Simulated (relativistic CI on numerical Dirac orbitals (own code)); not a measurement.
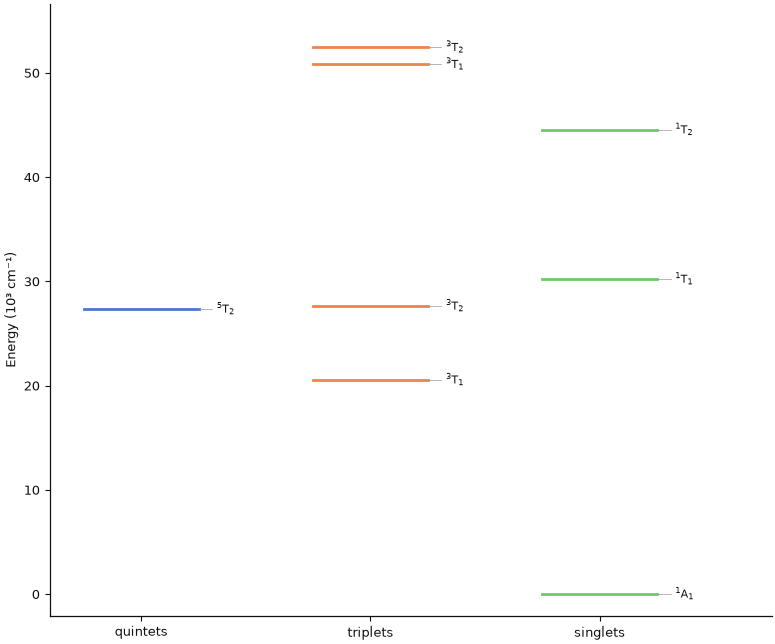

Terms of d⁶ with B = 1,110 and C = 4,460 cm⁻¹ in a field of Oh symmetry with 10Dq = 33,050 cm⁻¹. Parametric ligand-field model of a d shell (Racah B and C, crystal field, no spin-orbit coupling), computed by exact diagonalisation.

> Give the ground term and the d–d bands.

The ground term is ¹A₁, low spin, with 0.0 electrons in the e pair. Lowest spin-allowed bands: ¹T₁ at 30,200 cm⁻¹ and ¹T₂ at 44,500 cm⁻¹. Lowest spin-forbidden terms: ³T₁ at 20,600 cm⁻¹ and ⁵T₂ at 27,300 cm⁻¹.
